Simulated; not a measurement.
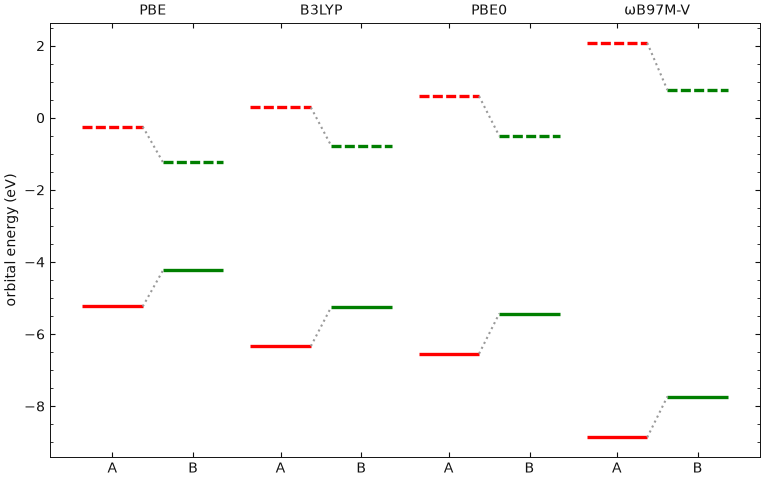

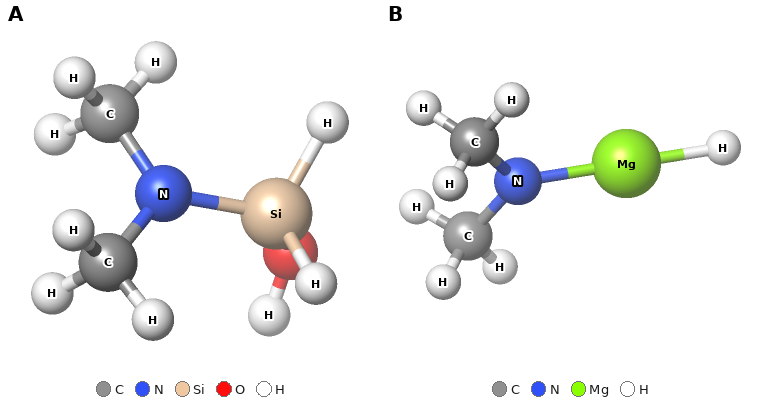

One change: A, C₂H₉NOSi (SMILES CN(C)[SiH2]O), becomes B, C₂H₇MgN (SMILES C[N](C)[MgH]). SiH₃O (bound through Si) on N is replaced by MgH. HOMO (solid) and LUMO (dashed) computed in def2-TZVPP at PBE0-D4/def2-TZVP geometries, both minima by their frequencies, gas phase. Empty levels above zero depend strongly on the basis.

What does the change do to HOMO and LUMO?

PBE: the HOMO rises by 1.00 eV, the LUMO falls by 0.99 eV, and the separation goes from 4.99 to 3.00 eV. B3LYP: the HOMO rises by 1.08 eV, the LUMO falls by 1.06 eV, and the separation goes from 6.62 to 4.48 eV. PBE0: the HOMO rises by 1.11 eV, the LUMO falls by 1.10 eV, and the separation goes from 7.14 to 4.93 eV. ωB97M-V: the HOMO rises by 1.13 eV, the LUMO falls by 1.31 eV, and the separation goes from 10.94 to 8.50 eV.

Do the functionals agree on the effect?

They agree on the direction for both levels; the HOMO shift lies between 1.00 and 1.13 eV and the LUMO shift between −1.31 and −0.99 eV, while the separations themselves differ by up to 6.0 eV between functionals.

Known limits of this run: one conformer of each flexible molecule.
